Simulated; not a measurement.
# STM images of Pt(531)

Constant-current images of Pt(531), simulated with PBE, 14 × 14 k-points in the plane, at a sample bias of −0.7 V and +0.7 V. Heights count from the topmost atom.

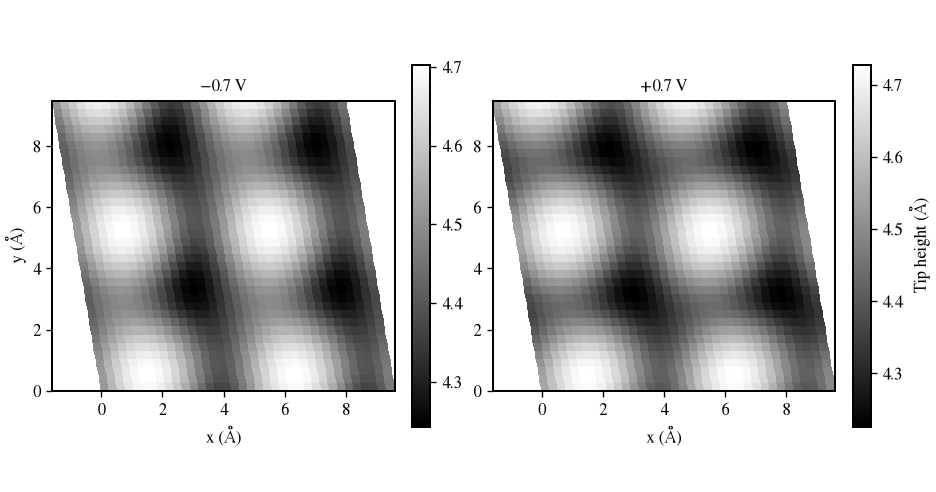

At −0.7 V, where electrons tunnel out of filled states of the sample, the tip stands highest over a Pt atom of the outermost layer, and its height varies by 0.46 Å. At +0.7 V, where electrons tunnel into empty states of the sample, the tip stands highest over a Pt atom of the outermost layer, and its height varies by 0.50 Å. Both polarities show the maximum at the same kind of site. The images rest on the density of states at the tip's centre (Tersoff–Hamann), without a real tip's shape or forces.

Run time: 5.3 min on 4 threads of Arm Neoverse V1, shared host (SCF and DOS, PBE, Pt, 11 atoms, k-mesh 14×14×1, cutoff 420 eV).
